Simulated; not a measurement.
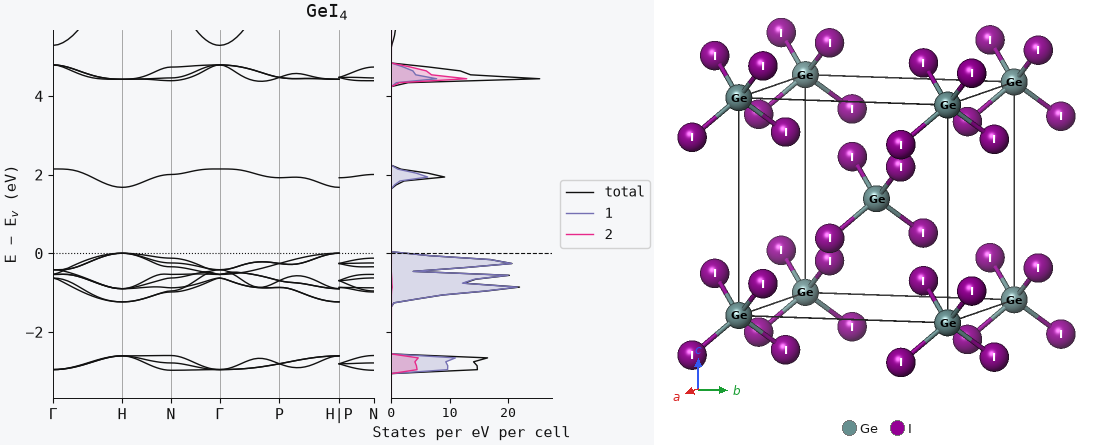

Band structure and density of states, beside the structure. Energies are counted from the top of the valence band. The partial curves are projected on Löwdin-orthogonalised atomic shells.

The material is GeI4, space group I-43m (No. 217), 5 atoms in the cell.

DFT PBE, scalar-relativistic, plane waves, PAW, no spin polarisation, 6×6×6 k mesh, 420 eV cutoff.

Assign each number in the legend. The candidates: Ge 4p, I 5p.

Answer. 1 is I 5p; 2 is Ge 4p.

Read off the fundamental gap and say whether it is direct.

Answer. The bands leave a gap. The gap along this path is 1.68 eV and direct: both edges lie at H.

The structure is an invented one, so it need not be a known or stable phase. Spin-orbit coupling is left out, which matters for I.

The PBE single point behind this (5 atoms in its input) took 3.1 min of wall time on one thread of Arm Neoverse V2, with a peak memory of 1 GiB. The host was shared, and the program was a development build.
